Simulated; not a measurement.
# Rings in amorphous germanium

Amorphous germanium at 5.25 g/cm³. 61 atoms were melted at 3500 K with Tersoff's potential (1989) and cooled to 500 K at 3 K/ps; the structure is a snapshot at 500 K. The density was set from the start.

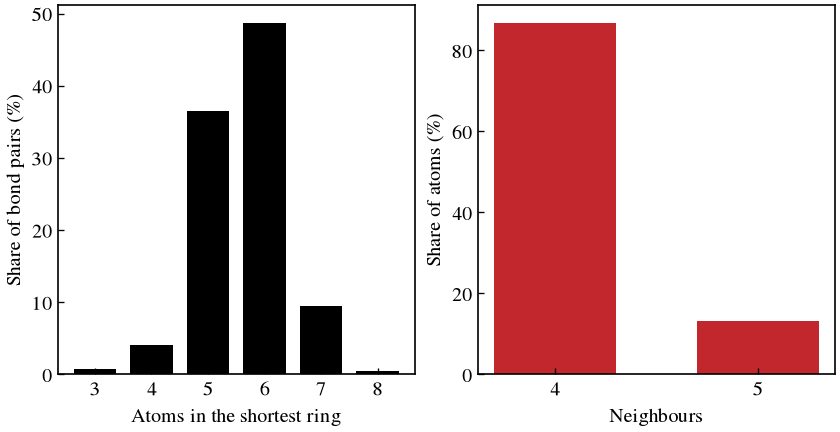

For every two bonds that meet at an atom, the left panel takes the smallest closed loop of bonds that runs through both. In crystalline silicon, germanium and diamond this is always a ring of six. Here 49 % of the pairs close in six atoms, 36 % in five and 10 % in seven. 87 % of the atoms have four neighbours and 13 % five. Odd rings can't occur in a diamond lattice, so they measure how far the network is from a crystal.

Values given without a source come from calculations.

Measured cost: 24 s on 4 threads of Arm Neoverse V2, shared host (SCF, PBE, Ge, 61 atoms, k-mesh 1×1×1, cutoff 420 eV).
